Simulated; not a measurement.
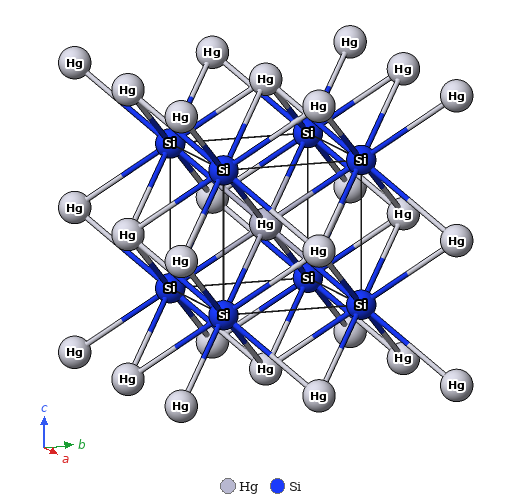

The figure gives a ball-and-stick picture of the atoms, viewed slightly off an axis. The conventional unit cell is outlined; an atom on or near a face, edge or corner is repeated at each equivalent position. Periodic images bonded to atoms of the box are shown as well, in fainter colours. Cell: a = 3.28 Å, b = 3.28 Å, c = 3.28 Å, α = 90.00°, β = 90.00°, γ = 90.00°.

Where the cell comes from: a generated cell, made by putting these elements into a known structure type (the compound may or may not exist in this form). No relaxation was applied. It went into a calculation with the program.

**Explain the picture.**

The material is SiHg. It takes space group Pm-3m (No. 221) on a primitive cubic lattice. The prototype is caesium chloride (CsCl, B2) type. Cell content: 1 Si, 1 Hg, that is 1 formula unit. The coordination shell of Hg holds eight Si in a cubic arrangement at about 2.8 Å. Around each Si lie eight Hg in a cubic arrangement at about 2.8 Å. The bonds build a three-dimensional framework.

Electronic-structure method: unnamed code, DFT, PAW plane waves, PBE, spin-orbit. Parameters: a cutoff energy of 420 eV, a 10×10×10 k-point mesh, Fermi-Dirac smearing of 0.1 eV, no moments seeded, so the run stays non-magnetic, spinor wavefunctions.

**Does it come out as a metal, or with a gap?**

A metal: bands cross the Fermi level.

**Give the Bader charge of each element.**

Si +0.33 e; Hg -0.33 e.

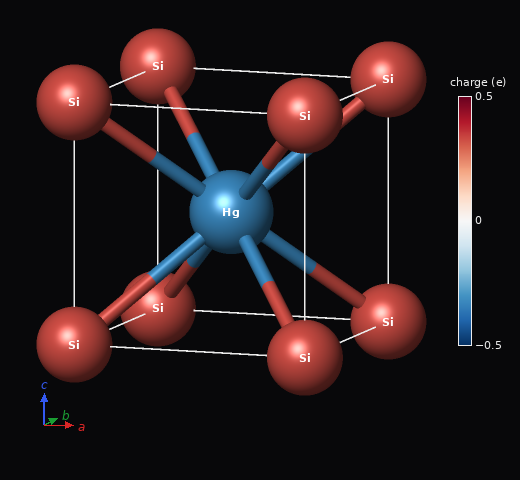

The atoms coloured by those charges. The run's cell of 2 atoms is drawn.

**Is the structure relaxed at this level of theory?**

No. All forces vanish to within 0.01 eV/Å. The pressure is 13.1 GPa, so the cell would expand.

Cost: the run behind this (2 atoms in its input) took 18 s on 2 threads (processor not recorded). The program was a development build.
